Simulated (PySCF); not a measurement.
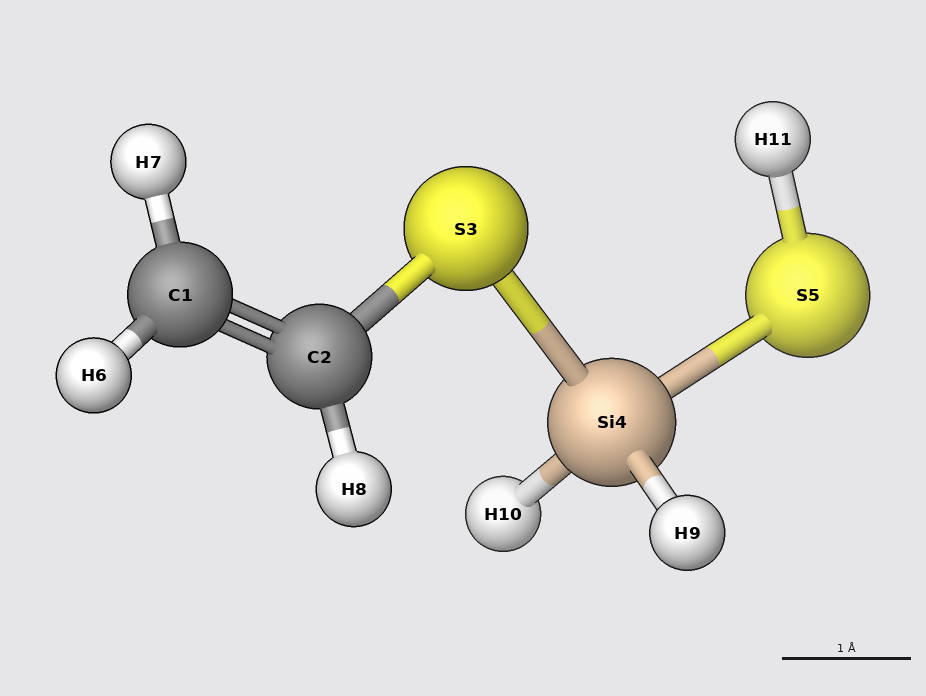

Orthographic view with a scale bar. Computed geometry: GFN2-xTB optimisation. No frequency run is at hand to confirm it as a minimum.

Reconstruct the coordinates (Å) as seen: x to the right, y up, z towards the viewer, origin at the mean of the atomic positions.

```xyz
11
C2H6S2Si
C   -2.12   0.41   1.43
C   -1.02  -0.08   0.88
S    0.13   0.93   0.01
Si   1.28  -0.60  -0.98
S    2.82   0.40  -2.07
H   -2.80  -0.23   1.97
H   -2.37   1.45   1.36
H   -0.75  -1.12   0.94
H    1.87  -1.47   0.03
H    0.42  -1.32  -1.91
H    2.54   1.63  -1.66
```

Time and hardware: the TDDFT CAM-B3LYP/def2-SVPD run behind this (11 atoms in its input) took 46 s (wall time) on one thread of Arm Neoverse N1, with a peak memory of 0.72 GiB. The host was shared with other jobs, which can slow a run.
